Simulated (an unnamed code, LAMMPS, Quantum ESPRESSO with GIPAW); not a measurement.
# B16K2O25: predicting 39K and 11B parameters site by site

The model is a borate glass of 43 atoms, B16K2O25, relaxed by DFT.

```
B K O
1.0
     8.08695   -1.76758   -0.57111
    -1.76758    8.78396    0.45663
    -0.57111    0.45663    8.13505
B K O
16 2 25
Direct
  0.67176 0.28367 0.55567
  0.47621 0.70481 0.81062
  0.77276 0.20577 0.00172
  0.77676 0.32386 0.27180
  0.84609 0.80941 0.41649
  0.58648 0.59268 0.08816
  0.08641 0.32504 0.88414
  0.77787 0.57306 0.64047
  0.91079 0.73143 0.16158
  0.23659 0.25103 0.44204
  0.60103 0.02098 0.75914
  0.22859 0.47654 0.61880
  0.30209 0.35345 0.14884
  0.05604 0.98725 0.60327
  0.05304 0.56076 0.36404
  0.96161 0.78984 0.85033
  0.36649 0.89511 0.41964
  0.32570 0.06273 0.99662
  0.28131 0.39311 0.50632
  0.05544 0.69469 0.26265
  0.16015 0.58920 0.51122
  0.88779 0.93808 0.51936
  0.65147 0.07228 0.91632
  0.62429 0.12226 0.61679
  0.20295 0.10527 0.54270
  0.78213 0.64883 0.48472
  0.70121 0.23315 0.13238
  0.93942 0.29200 0.96649
  0.23472 0.23544 0.27345
  0.23473 0.31769 0.98498
  0.38435 0.56899 0.73032
  0.50128 0.85962 0.72923
  0.83719 0.64900 0.78672
  0.08524 0.36289 0.71987
  0.98621 0.82494 0.00985
  0.87429 0.84465 0.25631
  0.66042 0.30107 0.38578
  0.08678 0.90996 0.75348
  0.55867 0.70587 0.96950
  0.44962 0.48983 0.17987
  0.95433 0.40442 0.30944
  0.70803 0.40337 0.66048
  0.74780 0.58605 0.13089
```

Atoms are numbered through the whole cell, in this order.

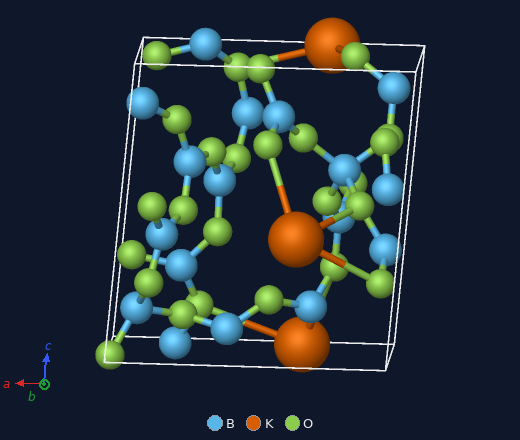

The relaxed model (boron blue, potassium orange, oxygen green). Some periodic images of atoms are drawn too.

```csv
atom,surroundings,further,mean bond (Å),bridge angle (°)
B1,B[3],next 3 B,1.374,137
B2,B[3],next 3 B,1.375,141
B3,B[3],next 3 B,1.374,143
B4,B[3],next 3 B,1.378,133
B5,B[3],next 3 B,1.381,124
B6,B[3],next 3 B,1.377,131
B7,B[3],next 3 B,1.377,140
B8,B[3],next 3 B,1.377,137
B9,B[4],next 4 B,1.479,127
B10,B[3],next 3 B,1.377,136
B11,B[3],next 3 B,1.372,141
B12,B[4],next 4 B,1.480,138
B13,B[3],next 3 B,1.375,133
B14,B[3],next 3 B,1.374,126
B15,B[3],next 3 B,1.378,130
B16,B[3],next 3 B,1.376,134
K17,K[5],-,2.766,-
K18,K[6],-,2.854,-
```

Estimate the calculated NMR parameters of the sites listed (PBE; shieldings by GIPAW, field gradients by a separate PAW run).

Shifts follow from reference lines fitted to measured solids with this functional and these files. 11B: δ = (94.1 − σ) / 0.982, zero at BF3·OEt2, fitted to 4 measured sites in BN, Ca(BH4)2, CaB2Si2O8 and Na2Al2B2O7, with a scatter of 0.19 ppm (standard error over the points kept). Those crystals were relaxed in atoms and cell by the unnamed code on the PAW set used for this model (soft_1). The σ that goes into the line is σ_iso plus the shape term of a spherical sample, 6.9 ppm here. NaBH4 (an ordered model of a disordered phase, 8 ppm off the line) was left out of the boron fit.

σ_iso holds no macroscopic shape term. C_Q is for 39K and 11B.

```csv
atom,σ_iso (ppm),span (ppm),δ_iso (ppm),C_Q (MHz),η_Q
B1,74.6,20.4,12.8,2.55,0.12
B2,79.2,29.8,8.2,2.13,0.39
B3,77.8,19.0,9.6,2.21,0.22
B4,76.2,14.7,11.2,2.42,0.08
B5,71.5,38.9,16.0,2.54,0.48
B6,71.0,25.1,16.4,2.74,0.33
B7,77.0,40.6,10.3,2.24,0.50
B8,74.5,10.8,12.9,2.48,0.07
B9,88.0,6.9,-0.8,0.23,0.36
B10,75.9,35.6,11.5,2.38,0.35
B11,75.7,10.1,11.7,2.38,0.19
B12,90.1,4.5,-2.9,0.20,0.93
B13,73.5,12.7,14.0,2.56,0.12
B14,73.8,12.6,13.7,2.55,0.05
B15,72.5,19.4,14.9,2.42,0.38
B16,74.1,32.5,13.3,2.30,0.46
K17,1221.5,46.6,-,-5.12,0.77
K18,1220.6,56.5,-,3.82,0.99
```

Higher coordination shields B: the mean shift drops by 14 ppm for each further neighbour. Planar BO3 has the far larger coupling (P_Q 2.5 against 0.2 MHz), which broadens its line and pulls it towards the narrow BO4 line, the more so the weaker the magnet. Over the 14 sites of class B[3], δ_iso falls with the mean bridging angle, by 0.33 ppm for each degree (correlation -0.79). The shares of structural units belong to this one small cell, cooled at 100 K/ps, and are not those of a real glass; strain and the lack of motion tend to raise C_Q of tetrahedral and modifier sites. The response used a single k-point, (¼, ¼, ¼). In tests on three oxide cells of about 25 atoms that left errors of 1 to 3.5 ppm on Si and Al, under 1 ppm on B, Li and H and 5 to 12 ppm on O (r.m.s., against a shifted 2×2×2 mesh); other nuclei were not tested. Spans missed by up to 10 ppm on Si and Al and by tens of ppm on O, so none are given for anions.

Wall times in the study that this comes from, which may hold more runs than are used here (PBE, K2B16O25, 43 atoms), on shared hosts:

| program | run | k-mesh | cutoff | hardware | wall time |
| --- | --- | --- | --- | --- | --- |
| unnamed code | SCF and fields at the nuclei | 2×2×2 | 420 eV | 4 threads of Arm Neoverse V1 | 27 s |

Each time is that of one step. Some steps read the files of earlier runs, which need not all be listed here.

[Logs are printed without paths, hosts, clocks, repeated set-up lines and the standing remarks that a program may print on its own settings, such as how far it seeks lower states.]

[Hosts, paths, dates, database ids (printed as entryN), source tags and the programs' standing remarks are cut or masked in the printed files.]

[Where a shifted k mesh is named, it is that of the shielding runs; field gradients and relaxations by the unnamed code can have run on the unshifted mesh.]

[This study's Quantum ESPRESSO runs used a patched development version (8.0dev).]
